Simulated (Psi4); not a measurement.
**Field calculation of AlH3F (charge −1)**

The run: field calculation of AlH3F, charge −1. Method and program: REMP2/6-311++G**, RHF, in an applied electric field (Psi4 1.11).

The geometry comes from this level: GFN2-xTB (4 decimals).

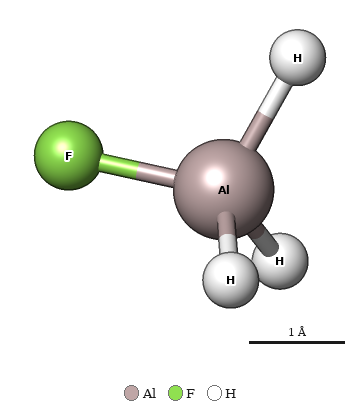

Figure 1. The structure as given in the input (ball-and-stick view, seen at a tilt). Sticks mark near contacts. Bond lengths as drawn: Al–F 1.70 Å and Al–H 1.61 Å.

## Input file (alfh3.py)
```python
import psi4
from rdkit import Chem

psi4.set_memory('1600 MB')
psi4.set_num_threads(1)
psi4.set_output_file('run.log', False)

rd = Chem.SDMolSupplier('alfh3.sdf', removeHs=False, sanitize=False)[0]
xyz = rd.GetConformer().GetPositions()
atoms = '\n'.join(f'{a.GetSymbol()} {x:.4f} {y:.4f} {z:.4f}' for a, (x, y, z) in zip(rd.GetAtoms(), xyz))
geom = psi4.geometry('-1 1\n' + atoms + '\nsymmetry c1\nno_reorient\nno_com')

psi4.set_options({
    'basis': '6-311++G**',
    'reference': 'rhf',
    'scf_type': 'pk',
    'freeze_core': True,
    'cc_type': 'df',
    'perturb_h': True,
    'perturb_with': 'dipole',
    'perturb_dipole': [0.0, 0.0, 0.002],
    'print': 2,
    'r_convergence': 1e-08,
})

energy_value = psi4.energy("remp2")
print(f'total energy {energy_value:.8f} hartree = {energy_value * 27.211386:.5f} eV')
for k, v in sorted(psi4.core.scalar_variables().items()):
    print(f'{k:45s} {v:18.10f}')
```

## File alfh3.sdf
```

     RDKit          3D

  5  4  0  0  0  0  0  0  0  0999 V2000
   -0.0006    0.0002   -0.0375 Al  0  0  0  0  0  4  0  0  0  0  0  0
    0.0114   -0.0193    1.6579 F   0  0  0  0  0  0  0  0  0  0  0  0
    1.5299    0.0115   -0.5503 H   0  0  0  0  0  0  0  0  0  0  0  0
   -0.7746    1.3326   -0.5198 H   0  0  0  0  0  0  0  0  0  0  0  0
   -0.7662   -1.3250   -0.5502 H   0  0  0  0  0  0  0  0  0  0  0  0
  2  1  1  0
  3  1  1  0
  4  1  1  0
  5  1  1  0
M  CHG  1   1  -1
M  END
$$$$
```

Run as:
```bash
python alfh3.py
```

## The program's output
```
h
    h
    h

    -----------------------------------------------------------------------

    Memory:     1.5 GiB
    Threads:    1
                ecpint, einsums, f̶o̶r̶t̶e̶, gauxc, gcp, g̶d̶m̶a̶, geometric, g̶p̶u̶_̶d̶f̶c̶c̶,
                i̶n̶t̶e̶g̶r̶a̶t̶o̶r̶x̶x̶, i̶p̶i̶, libefp, m̶d̶i̶, m̶p̶2̶d̶, m̶r̶c̶c̶, ooo,
                o̶p̶e̶n̶f̶e̶r̶m̶i̶o̶n̶p̶s̶i̶4̶, pcmsolver, p̶s̶i̶4̶f̶o̶c̶k̶c̶i̶, p̶s̶i̶x̶a̶s̶,
                p̶y̶e̶i̶n̶s̶u̶m̶s̶, r̶e̶s̶p̶, s̶i̶m̶i̶n̶t̶, s̶n̶s̶m̶p̶2̶,
                v̶2̶r̶d̶m̶_̶c̶a̶s̶s̶c̶f̶

   => Loading Basis Set <=

    Name: 6-311++G**
    Role: ORBITAL
    Keyword: BASIS

         ---------------------------------------------------------
                                   SCF
                              RHF Reference
                        1 Threads,   1525 MiB Core
         ---------------------------------------------------------

  ==> Geometry <==

    Molecular point group: c1
    Full point group: C1

    Geometry (in Angstrom), charge = -1, multiplicity = 1:

       Center              X                  Y                   Z               Mass
    ------------   -----------------  -----------------  -----------------  -----------------
         AL          -0.000600000000     0.000200000000    -0.037500000000    26.981538530000
         F            0.011400000000    -0.019300000000     1.657900000000    18.998403162730
         H            1.529900000000     0.011500000000    -0.550300000000     1.007825032230
         H           -0.774600000000     1.332600000000    -0.519800000000     1.007825032230
         H           -0.766200000000    -1.325000000000    -0.550200000000     1.007825032230

  Running in c1 symmetry.

  Rotational constants: A =      2.36933  B =      0.29729  C =      0.29727 [cm^-1]
  Rotational constants: A =  71030.62460  B =   8912.48554  C =   8911.81932 [MHz]
  Nuclear repulsion =   55.276047824184680

  Charge       = -1
  Multiplicity = 1
  Electrons    = 26
  Nalpha       = 13
  Nbeta        = 13

  ==> Algorithm <==

  SCF Algorithm Type is PK.
  DIIS enabled.
  MOM disabled.
  Fractional occupation disabled.
  Guess Type is SAD.
  Energy threshold   = 1.00e-08
  Density threshold  = 1.00e-08
  Integral threshold = 1.00e-12

  ==> Primary Basis <==

  -AO BASIS SET INFORMATION:
    Name                   = 6-311++G**
    Blend                  = 6-311++G**
    Total number of shells = 39
    Number of primitives   = 65
    Number of AO           = 75
    Number of SO           = 73
    Maximum AM             = 2
    Spherical Harmonics    = TRUE

  -Contraction Scheme:
    Atom   Type   All Primitives // Shells:
   ------ ------ --------------------------
       1    AL     14s 10p 1d // 7s 6p 1d
       2     F     12s 6p 1d // 5s 4p 1d
       3     H     6s 1p // 4s 1p
       4     H     6s 1p // 4s 1p
       5     H     6s 1p // 4s 1p

  ==> Integral Setup <==

  Using in-core PK algorithm.
   Calculation information:
      Number of atoms:                   5
      Number of AO shells:              39
      Number of primitives:             65
      Number of atomic orbitals:        75
      Number of basis functions:        73

      Integral cutoff                 1.00e-12
      Number of threads:                 1

  Performing in-core PK
  Using 7298102 doubles for integral storage.
  We computed 292628 shell quartets total.
  Whereas there are 304590 unique shell quartets.

  ==> DiskJK: Disk-Based J/K Matrices <==

    J tasked:                  Yes
    K tasked:                  Yes
    wK tasked:                  No
    Memory [MiB]:             1144
    Schwarz Cutoff:          1E-12

  Perturbing V by 0.002000 mu(z).
  Minimum eigenvalue in the overlap matrix is 9.8374355278E-04.
  Reciprocal condition number of the overlap matrix is 1.3276498842E-04.
    Using symmetric orthogonalization.

  ==> Pre-Iterations <==

  SCF Guess: Superposition of Atomic Densities via on-the-fly atomic UHF (no occupation information).

   -------------------------
    Irrep   Nso     Nmo
   -------------------------
     A         73      73
   -------------------------
    Total      73      73
   -------------------------

  ==> Iterations <==

                        Total Energy        Delta E     RMS |[F,P]|

   @RHF iter SAD:  -342.20047791358849   -3.42200e+02   0.00000e+00
   @RHF iter   1:  -343.15957379542976   -9.59096e-01   5.77763e-03 ADIIS/DIIS
   @RHF iter   2:  -343.20332245640896   -4.37487e-02   4.07920e-03 ADIIS/DIIS
   @RHF iter   3:  -343.22618189020358   -2.28594e-02   2.72163e-04 ADIIS/DIIS
   @RHF iter   4:  -343.22650390772480   -3.22018e-04   7.79721e-05 DIIS
   @RHF iter   5:  -343.22653753574536   -3.36280e-05   1.40271e-05 DIIS
   @RHF iter   6:  -343.22653932216394   -1.78642e-06   2.36740e-06 DIIS
   @RHF iter   7:  -343.22653937306251   -5.08986e-08   3.88760e-07 DIIS
   @RHF iter   8:  -343.22653937438037   -1.31786e-09   5.45908e-08 DIIS
   @RHF iter   9:  -343.22653937439941   -1.90425e-11   8.70972e-09 DIIS
  Energy and wave function converged.

  ==> Post-Iterations <==

    Orbital Energies [Eh]
    ---------------------

    Doubly Occupied:

       1A    -58.234863     2A    -26.027543     3A     -4.645879
       4A     -2.962960     5A     -2.961300     6A     -2.961298
       7A     -1.312932     8A     -0.457137     9A     -0.403529
      10A     -0.403525    11A     -0.315619    12A     -0.200390
      13A     -0.200261

    Virtual:

      14A      0.179326    15A      0.182111    16A      0.182183
      17A      0.207922    18A      0.237933    19A      0.238019
      20A      0.258798    21A      0.321292    22A      0.362747
      23A      0.362867    24A      0.463909    25A      0.497398
      26A      0.497468    27A      0.524761    28A      0.535423
      29A      0.535486    30A      0.553926    31A      0.637667
      32A      0.727523    33A      0.793169    34A      0.793306
      35A      0.850305    36A      0.935612    37A      0.935716
      38A      1.152110    39A      1.152203    40A      1.193114
      41A      1.197742    42A      1.197861    43A      1.346697
      44A      1.752125    45A      1.752160    46A      1.779275
      47A      1.853250    48A      1.958008    49A      1.958282
      50A      2.030904    51A      2.089080    52A      2.089320
      53A      2.323714    54A      2.513743    55A      2.541077
      56A      2.541487    57A      3.198785    58A      3.208094
      59A      3.208462    60A      4.479298    61A      4.479314
      62A      4.523495    63A      4.523515    64A      4.733591
      65A      5.124204    66A      7.194017    67A      7.194057
      68A      7.249303    69A      9.180713    70A      9.181069
      71A      9.237858    72A     69.030967    73A    123.220405

    Final Occupation by Irrep:
              A
    DOCC [    13 ]
    NA   [    13 ]
    NB   [    13 ]

  @RHF Final Energy:  -343.22653937439941

   => Energetics <=

    Nuclear Repulsion Energy =             55.2760478241846798
    One-Electron Energy =                -594.8307014890550590
    Two-Electron Energy =                 196.3281142904709213
    Total Energy =                       -343.2265393743994082

Computation Completed

Properties will be evaluated at   0.000000,   0.000000,   0.000000 [a0]

Properties computed using the SCF density matrix

 Multipole Moments:

 ------------------------------------------------------------------------------------
     Multipole            Electronic (a.u.)      Nuclear  (a.u.)        Total (a.u.)
 ------------------------------------------------------------------------------------

 L = 1.  Multiply by 2.5417464519 to convert [e a0] to [Debye]
 Dipole X            :         -0.1622327            0.1585480           -0.0036847
 Dipole Y            :          0.2908152           -0.2872384            0.0035768
 Dipole Z            :        -24.6782378           24.2136278           -0.4646100
 Magnitude           :                                                    0.4646384

 ------------------------------------------------------------------------------------

	total time  =          1 seconds =       0.02 minutes
  Constructing Basis Sets for DFOCC...

   => Loading Basis Set <=

    Name: (6-311++G** AUX)
    Role: JKFIT
    Keyword: DF_BASIS_SCF

   => Loading Basis Set <=

    Name: (6-311++G** AUX)
    Role: RIFIT
    Keyword: DF_BASIS_CC

  Module DFOCC Options:
  ----------------------------------------------------------------------------
  ACTIVE                        => (empty)
  BASIS_RELATIVISTIC            => (empty)
  BENCH                         => (empty)
  CC_DIIS_MAX_VECS              => (empty)
  CC_DIIS_MIN_VECS              => (empty)
  CC_LAMBDA                     => (empty)
  CC_MAXITER                    => (empty)
  CC_TYPE                       => DF              !
  CHOLESKY                      => FALSE           !
  CHOLESKY_TOLERANCE            => (empty)
  CI_TYPE                       => (empty)
  COMPUT_S2                     => (empty)
  CUBEPROP_BASIS_FUNCTIONS      => (empty)
  CUBEPROP_FILEPATH             => (empty)
  CUBEPROP_ISOCONTOUR_THRESHOLD => (empty)
  CUBEPROP_ORBITALS             => (empty)
  CUBEPROP_TASKS                => (empty)
  CUBIC_BASIS_TOLERANCE         => (empty)
  CUBIC_BLOCK_MAX_POINTS        => (empty)
  CUBIC_GRID_OVERAGE            => (empty)
  CUBIC_GRID_SPACING            => (empty)
  CUTOFF                        => (empty)
  DDX                           => (empty)
  DEBUG                         => (empty)
  DERTYPE                       => (empty)
  DF_BASIS_CC                   => (empty)
  DIE_IF_NOT_CONVERGED          => (empty)
  DKH_ORDER                     => (empty)
  DOCC                          => (empty)
  DO_DIIS                       => (empty)
  DO_LEVEL_SHIFT                => (empty)
  DO_SCS                        => FALSE           !
  DO_SOS                        => FALSE           !
  E3_SCALE                      => (empty)
  EKT_IP                        => (empty)
  EXTERNAL_POTENTIAL_SYMMETRY   => (empty)
  E_CONVERGENCE                 => 1e-06           !
  FREEZE_CORE                   => 1               !
  FREEZE_CORE_POLICY            => (empty)
  FROZEN_DOCC                   => (empty)
  FROZEN_UOCC                   => (empty)
  HESS_TYPE                     => (empty)
  INTEGRAL_CUTOFF               => (empty)
  INTEGRAL_PACKAGE              => (empty)
  LEVEL_SHIFT                   => (empty)
  LINEQ_SOLVER                  => (empty)
  LITERAL_CFOUR                 => (empty)
  LS_THC_BASIS_TOLERANCE        => (empty)
  LS_THC_DF                     => (empty)
  LS_THC_PRUNING_SCHEME         => (empty)
  LS_THC_RADIAL_POINTS          => (empty)
  LS_THC_SPHERICAL_POINTS       => (empty)
  LS_THC_S_EPSILON              => (empty)
  LS_THC_WEIGHTS_TOLERANCE      => (empty)
  MAT_NUM_COLUMN_PRINT          => (empty)
  MAX_MOGRAD_CONVERGENCE        => (empty)
  MAX_RADIAL_MOMENT             => (empty)
  MBIS_D_CONVERGENCE            => (empty)
  MBIS_MAXITER                  => (empty)
  MBIS_PRUNING_SCHEME           => (empty)
  MBIS_RADIAL_POINTS            => (empty)
  MBIS_SPHERICAL_POINTS         => (empty)
  MOLDEN_WITH_VIRTUAL           => (empty)
  MOLDEN_WRITE                  => (empty)
  MO_DIIS_NUM_VECS              => (empty)
  MO_MAXITER                    => (empty)
  MO_STEP_MAX                   => (empty)
  MP2_AMP_TYPE                  => (empty)
  MP2_OS_SCALE                  => (empty)
  MP2_SOS_SCALE                 => (empty)
  MP2_SOS_SCALE2                => (empty)
  MP2_SS_SCALE                  => (empty)
  MP2_TYPE                      => (empty)
  MP_TYPE                       => (empty)
  NAT_ORBS                      => FALSE           !
  NUM_FROZEN_DOCC               => (empty)
  NUM_FROZEN_UOCC               => (empty)
  NUM_GPUS                      => (empty)
  OCC_ORBS_PRINT                => (empty)
  OEPROP                        => (empty)
  OO_SCALE                      => (empty)
  OPT_METHOD                    => (empty)
  ORBITAL_OPTIMIZER_PACKAGE     => (empty)
  ORB_OPT                       => FALSE           !
  ORB_RESP_SOLVER               => (empty)
  ORTH_TYPE                     => (empty)
  PARENT_SYMMETRY               => (empty)
  PCG_BETA_TYPE                 => (empty)
  PCG_CONVERGENCE               => (empty)
  PCG_MAXITER                   => (empty)
  PCM                           => (empty)
  PE                            => (empty)
  PPL_TYPE                      => (empty)
  PRINT                         => 2               !
  PRINT_NOONS                   => (empty)
  PROPERTIES                    => (empty)
  PROPERTIES_ORIGIN             => (empty)
  PUREAM                        => (empty)
  QCHF                          => (empty)
  QC_MODULE                     => (empty)
  RAS1                          => (empty)
  RAS2                          => (empty)
  RAS3                          => (empty)
  RAS4                          => (empty)
  READ_SCF_3INDEX               => (empty)
  REGULARIZATION                => (empty)
  REG_PARAM                     => (empty)
  RELATIVISTIC                  => (empty)
  REMP_A                        => (empty)
  RESTRICTED_DOCC               => (empty)
  RESTRICTED_UOCC               => (empty)
  RMS_MOGRAD_CONVERGENCE        => (empty)
  R_CONVERGENCE                 => 1e-08           !
  SCF_TYPE                      => PK              !
  SCREENING                     => (empty)
  SCS_TYPE                      => (empty)
  SOCC                          => (empty)
  SOS_TYPE                      => (empty)
  TRIPLES_IABC_TYPE             => (empty)
  WFN                           => (empty)
  WFN_TYPE                      => DF-OREMP        !
  WRITER_FILE_LABEL             => (empty)
  ZORA_BASIS_TOLERANCE          => (empty)
  ZORA_NR_DEBUG                 => (empty)
  ZORA_PRUNING_SCHEME           => (empty)
  ZORA_RADIAL_POINTS            => (empty)
  ZORA_SPHERICAL_POINTS         => (empty)

	For this residual convergence, default PCG convergence is:     1.00e-10

 ==============================================================================
 ==============================================================================
 ==============================================================================

                       DF-REMP

 ==============================================================================
 ==============================================================================
 ==============================================================================

	MO spaces...

	 FC   OCC   VIR   FV
	----------------------
	  6    7    60    0

	Number of basis functions in the DF-CC basis: 391

	Total memory requirement for DF+CC int:     17.52 MB

	Computing DF-MP2 energy ...
	=======================================================================
	Nuclear Repulsion Energy (a.u.)    :    55.27604782418468
	DF-HF Energy (a.u.)                :  -343.22653937439941
	REF Energy (a.u.)                  :  -343.22653937439941
	DF-MP2 Correlation Energy (a.u.)   :    -0.30718253913545
	DF-MP2 Total Energy (a.u.)         :  -343.53372191353486
	=======================================================================
	Using A=     0.15 as REMP mixing parameter

 ==============================================================================
 ================ Performing DF-REMP iterations... =============================
 ==============================================================================

  Iter       E_corr                  DE                 T2 RMS
  ----   ----------------      ----------------       ----------
   1      -0.3164227181         -0.0092401789         1.04e-04
   2      -0.3239400849         -0.0075173668         2.98e-05
   3      -0.3240231431         -0.0000830582         4.72e-06
   4      -0.3240207289          0.0000024143         9.67e-07
   5      -0.3240276430         -0.0000069142         2.31e-07
   6      -0.3240293693         -0.0000017263         5.59e-08
   7      -0.3240291632          0.0000002061         1.53e-08
   8      -0.3240294333         -0.0000002701         5.05e-09

 ==============================================================================
 ===================== DF-REMP ITERATIONS ARE CONVERGED =======================
 ==============================================================================

	=======================================================================
	================ REMP FINAL RESULTS ===================================
	=======================================================================
	Nuclear Repulsion Energy (a.u.)    :    55.27604782418468
	SCF Energy (a.u.)                  :  -343.22653937439941
	REF Energy (a.u.)                  :  -343.22653937439941
	DF-REMP Correlation Energy (a.u.)  :    -0.32402943331619
	DF-REMP Total Energy (a.u.)        :  -343.55056880771559
	=======================================================================

	total time  =          1 seconds =       0.02 minutes
```

## Standard output
```
total energy -343.55056881 hartree = -9348.48714 eV
CURRENT CORRELATION ENERGY                         -0.3240294333
CURRENT ENERGY                                   -343.5505688077
CURRENT REFERENCE ENERGY                         -343.2265393744
DD SOLVATION ENERGY                                 0.0000000000
HF KINETIC ENERGY                                 343.2253518803
HF POTENTIAL ENERGY                              -686.4518912547
HF TOTAL ENERGY                                  -343.2265393744
HF VIRIAL RATIO                                     2.0000034598
MP2 CORRELATION ENERGY                             -0.3071825391
MP2 DOUBLES ENERGY                                 -0.3071825391
MP2 SINGLES ENERGY                                  0.0000000000
MP2 TOTAL ENERGY                                 -343.5337219135
NUCLEAR REPULSION ENERGY                           55.2760478242
ONE-ELECTRON ENERGY                              -594.8307014891
PCM POLARIZATION ENERGY                             0.0000000000
PE ENERGY                                           0.0000000000
REMP2 CORRELATION ENERGY                           -0.3240294333
REMP2 DOUBLES ENERGY                               -0.3240294333
REMP2 SINGLES ENERGY                                0.0000000000
REMP2 TOTAL ENERGY                               -343.5505688077
SCF ITERATION ENERGY                             -343.2265393744
SCF ITERATIONS                                      9.0000000000
SCF TOTAL ENERGY                                 -343.2265393744
SCS(N)-MP2 CORRELATION ENERGY                     343.2265393744
SCS(N)-MP2 TOTAL ENERGY                             0.0000000000
SCS-MP2 CORRELATION ENERGY                        343.2265393744
SCS-MP2 TOTAL ENERGY                                0.0000000000
SOS-MP2 CORRELATION ENERGY                        343.2265393744
SOS-MP2 TOTAL ENERGY                                0.0000000000
TWO-ELECTRON ENERGY                               196.3281142905
```

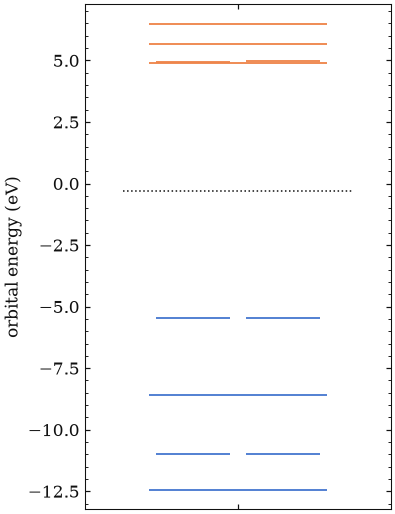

Figure 2. Orbital energies near the frontier (SCF reference); the dotted line parts filled from empty levels, and levels within 0.02 eV of each other stand side by side. Highest filled −5.45 eV, lowest empty 4.88 eV, 10.33 eV apart.

## Key numbers

| quantity | value |
| --- | --- |
| outcome | converged |
| total energy | −343.550569 hartree |
| SCF energy | −343.226539 hartree |
| MP2 energy | −343.533722 hartree |
| correlation energy | −0.324029 hartree |
| basis functions | 73 |
| HOMO of the SCF reference | −5.45 eV |
| LUMO of the SCF reference | 4.88 eV |
| hardware | 1 thread of Intel Xeon (Granite Rapids), 16 GiB of memory available, shared host |
| wall time | 3.6 s |
| peak memory | 0.28 GiB |

## Remarks

Settings chosen away from the usual ones: print set to 2; r_convergence set to 1e-08.
